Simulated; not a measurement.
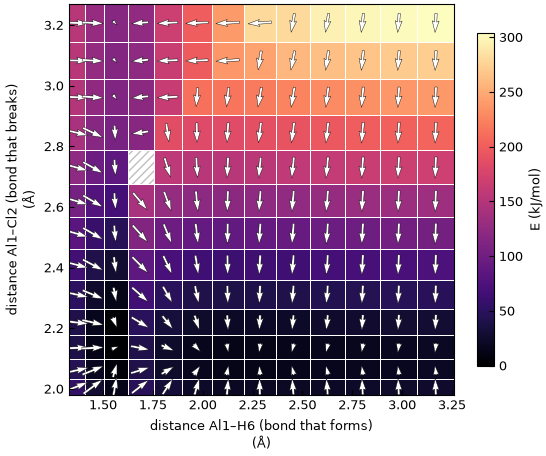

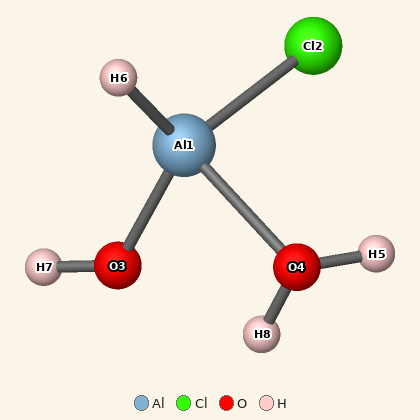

Energy landscape of the reacting system AlClH₄O₂ (fragments AlClH₂O₂ + H₂ where the first distance is long, AlH₃O₂ + ClH where the second is long). The first coordinate is: distance Al1–H6 (bond that forms); the second: distance Al1–Cl2 (bond that breaks). Relaxed at each point: all other coordinates. The scan uses a 13 × 13 grid. At 1 point there is no value. Points are written as (first, second). Energies are in kJ/mol, from the lowest grid point. Energies and slopes of some neighbouring points disagree (a jump in structure or state, or too coarse a mesh). The reference is spin-restricted, so regions where a bond is pulled apart into radicals lie too high. Theory: RKS PBE0-D4/def2-SVP.

The picture shows one coloured cell a grid point, arrows along the force (downhill), their lengths compressed, hatched blanks where no value was computed. The second picture is the structure at the lowest point.

Question: What does the map say about the system?

Answer: The lowest grid point is at (1.560 Å, 2.135 Å). Some other grid points that lie below all their computed neighbours, which need not make them true minima: (2.286 Å, 2.061 Å) (13 kJ/mol higher). The highest grid point, (3.168 Å, 3.207 Å), lies 303 kJ/mol above the lowest.

Time for the 168 points that were run: 32 min on 1 thread of Intel(R) Xeon(R) 6975P-C (Granite Rapids), with other jobs on the host.
